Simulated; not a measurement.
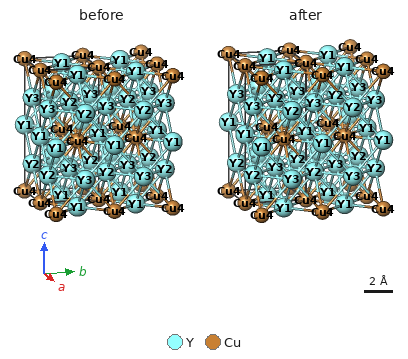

The structure of a crystal of Y₃Cu (built on the TiAl3 (D0_22)_139 type) (coarse preliminary run) before (left) and after (right) a relaxation, at one scale.

A ball-and-stick model of the conventional cell (2 times the calculation's cell), repeated 2 × 2 × 1 with one cell outlined, seen slightly off an axis. Lengths and directions refer to the drawn axes.

Case: TiAl3 (D0_22) type (I4/mmm, No. 139).

Theory: DFT PBE, scalar-relativistic, plane waves, PAW. Settings: plane-wave cutoff 420 eV; k-point mesh 6 × 6 × 6; occupations gaussian; smearing width 0.1 eV; no spin polarisation; cell and atoms relaxed; force threshold 0.04 eV/Å; at most 70 steps.

Question: Describe what moved and what it gained.

Answer: No atom moves by more than 0.005 Å relative to the cell. The drawn cell changes as follows: a = b 4.372 → 4.565 Å (+4.4 %), c 9.765 → 10.141 Å (+3.8 %); the volume changes by +13.2 %. Among the contacts that change: Y1–Cu4 3.091 → 3.228 Å, Y2–Y3 3.091 → 3.228 Å, Y2–Cu4 3.277 → 3.411 Å, Y1–Y2 3.277 → 3.411 Å. The space group stays I4/mmm (No. 139). After 2 accepted moves (3 points after the start) the energy has fallen by 55.7 meV per atom. All forces vanish by symmetry, so only the cell relaxes. The pressure goes from 6.48 to −0.07 GPa. The SCF was repeated once at an unchanged geometry on a basis and grid sized afresh for the cell, which shifted the energy by 0.2 meV per atom at most.

The PBE cell relaxation behind this (4 atoms in its input) needed 29 s of wall time on one thread of Arm Neoverse V1, with a peak memory of 0.44 GiB. Command: `dft run input.yaml --threads 1 --pin off --max-ram 2560MiB --backend cpu --events-out ev --progress --plain --runs-dir out`. The host was shared, and the program was a development build.
